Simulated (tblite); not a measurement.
# Geometry relaxation, with input and output: C₆H₁₄GaNO

The run: geometry relaxation of C₆H₁₄GaNO. Method and program: GFN2-xTB geometry optimisation, gas phase (tblite 0.8.0).

It belongs to a series of runs on one base structure; here: H on C replaced by CH=NMe.

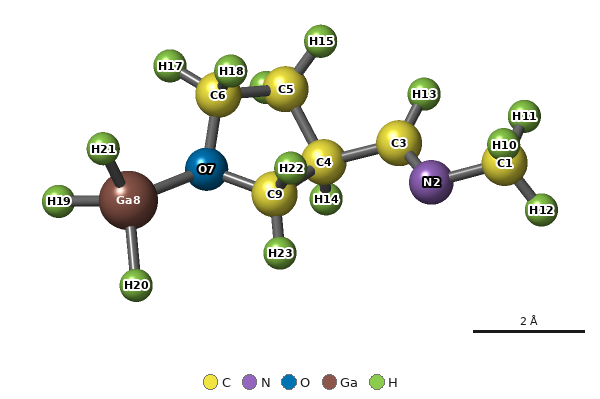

Figure 1. The structure as given in the input (ball-and-stick view, seen at a tilt; atoms are numbered from 1 in the order of the input). Sticks mark near contacts.

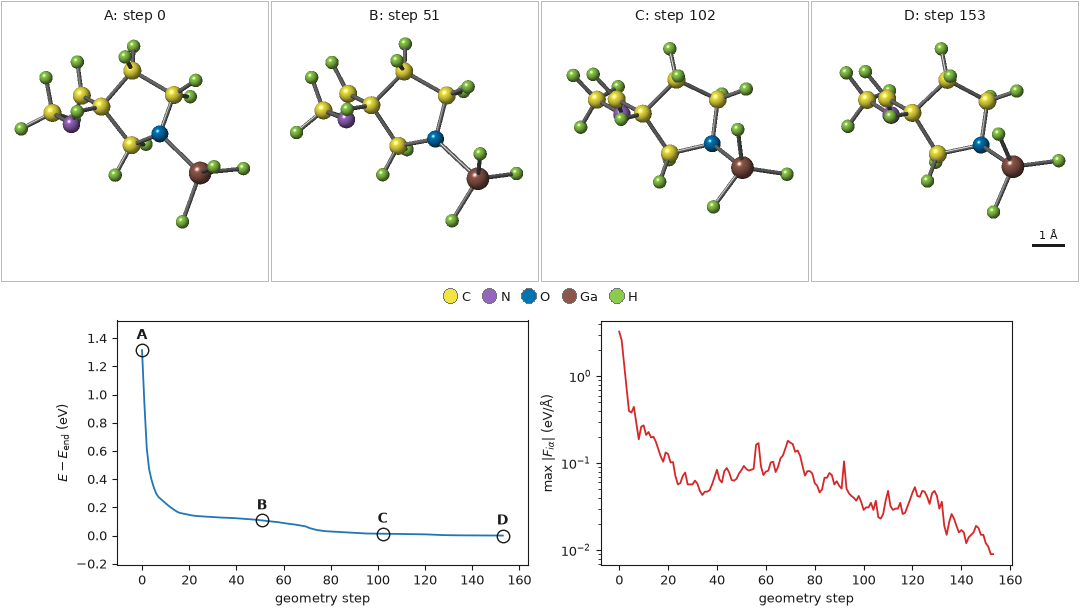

Figure 2. Frames of the relaxation (ball-and-stick view, seen at an oblique angle) above the curves, on which the letters mark them (steps are counted from 0).

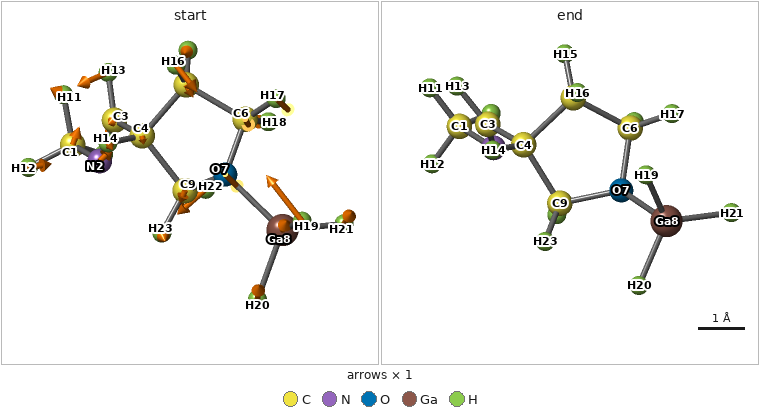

Figure 3. Before (left) and after (right) the relaxation, at one scale (ball-and-stick view, seen at an oblique angle). The orange arrows give the displacements, at true length. H19 moves most after the best rigid fit: 1.30 Å. Largest moves by element: H 1.30 Å, O 0.97 Å, C 0.70 Å, Ga 0.54 Å, N 0.44 Å. Distances before and after: O7–Ga8 1.792 → 2.060 Å, Ga8–H20 1.630 → 1.547 Å, Ga8–H19 1.635 → 1.560 Å, Ga8–H21 1.603 → 1.548 Å. Among the angles that change: O7–Ga8–H21 115.9° → 96.9°, O7–Ga8–H20 113.1° → 98.6°, H19–Ga8–H20 104.7° → 117.1°. The energy falls by 1.315 eV in 153 geometry steps. Largest force component: 3.3 eV/Å at the start, 0.009 eV/Å at the end. (Atoms are counted from 1 in the order of the input.)

The input and output of the run follow.

**Input file**
```
{"job": {"kind": "relax", "xc": "GFN2-xTB", "basis": "xTB"}, "charge": 0, "multiplicity": 1}
C      3.482500    -1.082000     1.061300
N      2.173700    -1.049600     0.415400
C      1.795900    -0.028000    -0.255700
C      0.453500     0.029100    -0.932600
C     -0.000600     1.479100    -0.860800
C     -1.306300     1.343600    -0.108400
O     -1.716900     0.095200    -0.493400
Ga    -3.294700    -0.459000     0.151300
C     -0.622900    -0.682000    -0.089900
H      3.404600    -1.064000     2.172400
H      4.027700    -0.162900     0.712600
H      4.033400    -1.947900     0.667000
H      2.416600     0.851300    -0.363000
H      0.490500    -0.363000    -1.949800
H      0.728500     2.119000    -0.326100
H     -0.236200     1.860100    -1.856600
H     -2.047900     2.105300    -0.407700
H     -1.126300     1.426200     0.987600
H     -4.434800     0.032000    -0.912200
H     -3.436300    -2.082000     0.189200
H     -3.731900     0.161100     1.563500
H     -0.363100    -0.550300     0.962600
H     -0.693800    -1.731300    -0.316700
```

The first line tells a small driver script what to run in tblite; the rest is the geometry in Å.

Launched with:
```bash
OMP_NUM_THREADS=1 python <driver script> task.json out
```

**The program's output**
```
step      E/eV     max force
  0    -764.93000    3.464
  1    -765.30963    2.756
  2    -765.62551    1.450
  3    -765.77452    0.876
  4    -765.84773    0.502
  5    -765.90394    0.481
  6    -765.94679    0.460
  7    -765.97171    0.299
  8    -765.98684    0.232
  9    -766.00120    0.338
 10    -766.01549    0.334
 11    -766.03021    0.257
 12    -766.04297    0.282
 13    -766.05473    0.248
 14    -766.06671    0.259
 15    -766.07716    0.220
 16    -766.08394    0.158
 17    -766.08792    0.154
 18    -766.09099    0.128
 19    -766.09461    0.151
 20    -766.09846    0.159
 21    -766.10170    0.144
 22    -766.10411    0.117
 23    -766.10597    0.087
 24    -766.10741    0.075
 25    -766.10855    0.074
 26    -766.10958    0.074
 27    -766.11071    0.081
 28    -766.11195    0.070
 29    -766.11313    0.061
 30    -766.11419    0.071
 31    -766.11518    0.083
 32    -766.11610    0.066
 33    -766.11686    0.050
 34    -766.11743    0.047
 35    -766.11794    0.050
 36    -766.11851    0.051
 37    -766.11921    0.059
 38    -766.12005    0.072
 39    -766.12106    0.085
 40    -766.12223    0.102
 41    -766.12348    0.079
 42    -766.12470    0.083
 43    -766.12586    0.090
 44    -766.12705    0.088
 45    -766.12833    0.095
 46    -766.12965    0.082
 47    -766.13092    0.066
 48    -766.13224    0.076
 49    -766.13378    0.085
 50    -766.13561    0.101
 51    -766.13759    0.118
 52    -766.13957    0.096
 53    -766.14150    0.100
 54    -766.14345    0.110
 55    -766.14549    0.103
 56    -766.14721    0.222
 57    -766.14833    0.185
 58    -766.15106    0.115
 59    -766.15355    0.093
 60    -766.15634    0.091
 61    -766.15878    0.088
 62    -766.16111    0.109
 63    -766.16282    0.123
 64    -766.16526    0.087
 65    -766.16719    0.101
 66    -766.16994    0.133
 67    -766.17266    0.146
 68    -766.17567    0.150
 69    -766.17893    0.227
 70    -766.18371    0.179
 71    -766.19150    0.172
 72    -766.19573    0.166
 73    -766.20066    0.162
 74    -766.20512    0.123
 75    -766.20775    0.112
 76    -766.21040    0.105
 77    -766.21235    0.095
 78    -766.21424    0.088
 79    -766.21522    0.089
 80    -766.21645    0.082
 81    -766.21714    0.060
 82    -766.21783    0.056
 83    -766.21868    0.059
 84    -766.21969    0.073
 85    -766.22088    0.077
 86    -766.22228    0.086
 87    -766.22363    0.079
 88    -766.22475    0.063
 89    -766.22560    0.085
 90    -766.22648    0.071
 91    -766.22753    0.067
 92    -766.22851    0.135
 93    -766.22933    0.072
 94    -766.22994    0.052
 95    -766.23031    0.049
 96    -766.23064    0.043
 97    -766.23092    0.043
 98    -766.23116    0.046
 99    -766.23139    0.037
100    -766.23162    0.035
101    -766.23182    0.036
102    -766.23201    0.039
103    -766.23221    0.044
104    -766.23243    0.031
105    -766.23266    0.040
106    -766.23286    0.029
107    -766.23301    0.029
108    -766.23316    0.032
109    -766.23334    0.039
110    -766.23356    0.052
111    -766.23379    0.034
112    -766.23399    0.031
113    -766.23417    0.030
114    -766.23438    0.030
115    -766.23466    0.040
116    -766.23494    0.036
117    -766.23519    0.040
118    -766.23545    0.042
119    -766.23582    0.047
120    -766.23637    0.052
121    -766.23712    0.054
122    -766.23792    0.050
123    -766.23866    0.052
124    -766.23935    0.058
125    -766.24013    0.059
126    -766.24087    0.047
127    -766.24143    0.038
128    -766.24181    0.046
129    -766.24217    0.049
130    -766.24257    0.047
131    -766.24289    0.036
132    -766.24305    0.038
133    -766.24325    0.019
134    -766.24337    0.017
135    -766.24348    0.022
136    -766.24363    0.026
137    -766.24378    0.024
138    -766.24390    0.021
139    -766.24400    0.019
140    -766.24410    0.020
141    -766.24419    0.019
142    -766.24426    0.017
143    -766.24433    0.015
144    -766.24438    0.016
145    -766.24444    0.018
146    -766.24452    0.020
147    -766.24463    0.020
148    -766.24473    0.018
149    -766.24481    0.019
150    -766.24488    0.014
151    -766.24493    0.013
152    -766.24496    0.012
153    -766.24499    0.010
```

**Trajectory as extended XYZ (Å, eV, eV/Å), 5 of the 154 frames kept, from step=0 to step=153**
```
23
Properties=species:S:1:pos:R:3:forces:R:3 step=0 energy=-764.93000
C     3.4825   -1.0820    1.0613   -0.2540   1.2300  -0.9070
N     2.1737   -1.0496    0.4154   -0.1930   0.8580  -0.2030
C     1.7959   -0.0280   -0.2557    0.7620  -2.2270   0.7540
C     0.4535    0.0291   -0.9326    1.4260  -0.1680   1.0340
C    -0.0006    1.4791   -0.8608    0.1510   0.8490  -0.3390
C    -1.3063    1.3436   -0.1084   -0.1760   2.1900   0.2440
O    -1.7169    0.0952   -0.4934   -0.5020  -1.1040   0.6870
Ga   -3.2947   -0.4590    0.1513   -3.2570  -1.0910   0.4470
C    -0.6229   -0.6820   -0.0899    1.2510  -0.0390  -1.0010
H     3.4046   -1.0640    2.1724   -0.0820  -0.3000  -0.9550
H     4.0277   -0.1629    0.7126    0.0350  -0.4970   0.5550
H     4.0334   -1.9479    0.6670   -0.3710   0.1290   0.4900
H     2.4166    0.8513   -0.3630    0.3950   0.3320  -0.1420
H     0.4905   -0.3630   -1.9498    0.0700  -0.0040   0.0420
H     0.7285    2.1190   -0.3261   -0.4440  -0.1520  -0.5130
H    -0.2362    1.8601   -1.8566    0.3750   0.2330   0.0360
H    -2.0479    2.1053   -0.4077    0.0340  -0.2340   0.1340
H    -1.1263    1.4262    0.9876   -0.2880  -0.0690  -0.3110
H    -4.4348    0.0320   -0.9122    0.6520   0.0720   0.1780
H    -3.4363   -2.0820    0.1892    0.4860   0.5680  -0.0270
H    -3.7319    0.1611    1.5635    0.5410  -0.0030  -0.2190
H    -0.3631   -0.5503    0.9626   -0.2190  -0.1320   0.2020
H    -0.6938   -1.7313   -0.3167   -0.3920  -0.4410  -0.1850
23
Properties=species:S:1:pos:R:3:forces:R:3 step=38 energy=-766.12005
C     3.4996   -1.0462    1.0676    0.0070   0.0150   0.0120
N     2.1798   -0.9183    0.5438    0.0130   0.0100  -0.0270
C     1.8914   -0.0099   -0.2686   -0.0190  -0.0010  -0.0230
C     0.5244    0.0784   -0.8754   -0.0080   0.0070   0.0180
C    -0.0527    1.5131   -0.8907   -0.0340  -0.0120   0.0350
C    -1.3506    1.3920   -0.0841   -0.0180   0.0220   0.0220
O    -1.7184    0.0206   -0.1516    0.0250  -0.0140  -0.0340
Ga   -3.6511   -0.5278    0.2240   -0.0230   0.0060   0.0460
C    -0.5161   -0.7357   -0.0872    0.0450   0.0120  -0.0140
H     3.4347   -1.1251    2.1513   -0.0230   0.0100   0.0470
H     4.1653   -0.2176    0.7945    0.0230   0.0010  -0.0260
H     3.9114   -1.9842    0.6943    0.0270  -0.0100   0.0040
H     2.6109    0.7510   -0.6110   -0.0030  -0.0290  -0.0120
H     0.6061   -0.2955   -1.9023   -0.0330   0.0110   0.0280
H     0.6243    2.2284   -0.4227   -0.0070  -0.0390  -0.0350
H    -0.2482    1.8438   -1.9113   -0.0270  -0.0350   0.0570
H    -2.1853    1.9711   -0.4872    0.0040   0.0130  -0.0120
H    -1.1925    1.6781    0.9630    0.0380   0.0030   0.0100
H    -4.3120    0.2150   -0.9630    0.0000   0.0120  -0.0230
H    -3.4508   -2.0580    0.1501   -0.0090  -0.0060  -0.0350
H    -3.8792    0.0949    1.6325    0.0190  -0.0030  -0.0430
H    -0.1824   -0.8448    0.9510    0.0100  -0.0060  -0.0100
H    -0.7134   -1.7233   -0.5067   -0.0080   0.0330   0.0150
23
Properties=species:S:1:pos:R:3:forces:R:3 step=76 energy=-766.21040
C     3.5573   -0.7558    1.0556    0.0160   0.0410   0.0110
N     2.1921   -0.7346    0.6439    0.0160  -0.0080   0.0050
C     1.8426   -0.1310   -0.3957    0.0460  -0.0130   0.0060
C     0.4198   -0.0866   -0.8555   -0.0100  -0.0030  -0.0220
C    -0.1499    1.3497   -0.7973   -0.0280  -0.0020   0.0190
C    -1.1622    1.2690    0.3424    0.0120   0.0470   0.0270
O    -1.6718   -0.0526    0.2562   -0.0450   0.0720   0.0610
Ga   -3.6864   -0.3402   -0.1375    0.0240   0.0410   0.0260
C    -0.5418   -0.8899    0.0365   -0.0170  -0.0020   0.0360
H     3.6093   -0.3082    2.0478    0.0340  -0.0160   0.0480
H     4.2347   -0.2165    0.3773   -0.0380  -0.0470   0.0090
H     3.8684   -1.7975    1.1414    0.0050   0.0280  -0.0050
H     2.5534    0.4081   -1.0443   -0.0430  -0.0130   0.0210
H     0.3985   -0.4557   -1.8833   -0.0350   0.0040  -0.0580
H     0.6159    2.0987   -0.6070    0.0230  -0.0020  -0.0240
H    -0.6629    1.5863   -1.7278   -0.0210   0.0480  -0.0390
H    -1.9926    1.9714    0.2360   -0.0640  -0.0520  -0.0020
H    -0.6781    1.4219    1.3175   -0.0060  -0.0710  -0.0480
H    -3.9096    0.7129   -1.2666    0.0360   0.0000   0.0160
H    -3.5953   -1.8265   -0.5573    0.0100  -0.0350  -0.0010
H    -4.2991    0.0055    1.2502    0.0630   0.0060  -0.0590
H    -0.0566   -1.1117    0.9927    0.0720   0.0150   0.0310
H    -0.8906   -1.8167   -0.4152   -0.0490  -0.0360  -0.0570
23
Properties=species:S:1:pos:R:3:forces:R:3 step=115 energy=-766.23466
C     3.5256   -0.6343    1.0488    0.0140   0.0110   0.0090
N     2.1547   -0.6425    0.6568   -0.0030   0.0240  -0.0090
C     1.7905   -0.1719   -0.4457   -0.0080  -0.0350   0.0180
C     0.3513   -0.1474   -0.8622   -0.0270   0.0190  -0.0050
C    -0.2270    1.2835   -0.7483   -0.0130   0.0220   0.0120
C    -1.1027    1.1885    0.4970    0.0130   0.0000  -0.0010
O    -1.6390   -0.1224    0.4344    0.0200  -0.0080  -0.0070
Ga   -3.5717   -0.2363   -0.2658   -0.0010  -0.0180  -0.0080
C    -0.5547   -0.9707    0.0702   -0.0070  -0.0040   0.0060
H     3.6076   -0.0712    1.9795    0.0000  -0.0040  -0.0010
H     4.1971   -0.1998    0.2963    0.0000  -0.0100   0.0010
H     3.8213   -1.6625    1.2588    0.0100   0.0040  -0.0110
H     2.4877    0.2708   -1.1729    0.0130   0.0130   0.0120
H     0.2815   -0.4969   -1.8950    0.0100  -0.0040  -0.0100
H     0.5465    2.0436   -0.6522   -0.0040  -0.0160  -0.0160
H    -0.8509    1.5074   -1.6160    0.0070   0.0080   0.0200
H    -1.9374    1.8951    0.5045    0.0020   0.0000   0.0000
H    -0.5076    1.2939    1.4128    0.0060   0.0060  -0.0010
H    -3.5679    0.8498   -1.3846    0.0120  -0.0190  -0.0200
H    -3.5423   -1.7211   -0.7086   -0.0280   0.0070   0.0000
H    -4.3092    0.1519    1.0357    0.0030   0.0070   0.0180
H     0.0136   -1.2456    0.9672   -0.0140  -0.0020  -0.0040
H    -0.9717   -1.8620   -0.4005   -0.0060  -0.0010  -0.0040
23
Properties=species:S:1:pos:R:3:forces:R:3 step=153 energy=-766.24499
C     3.5179   -0.6236    1.0592   -0.0020   0.0010   0.0000
N     2.1503   -0.6556    0.6534   -0.0010  -0.0080  -0.0050
C     1.7878   -0.1443   -0.4312   -0.0050   0.0060  -0.0020
C     0.3575   -0.1333   -0.8806   -0.0050  -0.0060   0.0010
C    -0.2391    1.2857   -0.7347   -0.0020  -0.0020  -0.0020
C    -1.0882    1.1522    0.5234    0.0040   0.0010   0.0030
O    -1.6271   -0.1569    0.4318   -0.0030   0.0040  -0.0040
Ga   -3.5685   -0.2287   -0.2539    0.0080  -0.0020  -0.0010
C    -0.5589   -0.9980    0.0042   -0.0030   0.0010   0.0000
H     3.5706   -0.1396    2.0348   -0.0010  -0.0010   0.0040
H     4.1747   -0.1007    0.3515    0.0010   0.0010  -0.0030
H     3.8590   -1.6520    1.1809   -0.0070  -0.0010   0.0050
H     2.4849    0.3579   -1.1194    0.0080   0.0040  -0.0020
H     0.3229   -0.4527   -1.9252   -0.0020   0.0050  -0.0010
H     0.5258    2.0543   -0.6419    0.0010   0.0010  -0.0040
H    -0.8832    1.5154   -1.5851    0.0010   0.0010  -0.0010
H    -1.9222    1.8582    0.5701    0.0050  -0.0060  -0.0020
H    -0.4730    1.2288    1.4286    0.0030   0.0040   0.0080
H    -3.4815    0.6015   -1.5712    0.0030  -0.0060   0.0030
H    -3.7067   -1.7632   -0.3969    0.0020   0.0010   0.0030
H    -4.2189    0.4859    0.9556   -0.0040  -0.0050  -0.0010
H     0.0068   -1.3420    0.8784    0.0010  -0.0020  -0.0020
H    -0.9953   -1.8493   -0.5216   -0.0010   0.0090   0.0030
```

**Key numbers**

| quantity | value |
| --- | --- |
| outcome | converged |
| total energy | −766.2450 eV |
| hardware | 1 CPU thread, shared host |
| wall time | 1.2 s |
| peak memory | 0.18 GiB |

Hardware used: one thread of Arm Neoverse V2. The machine was shared with other jobs.
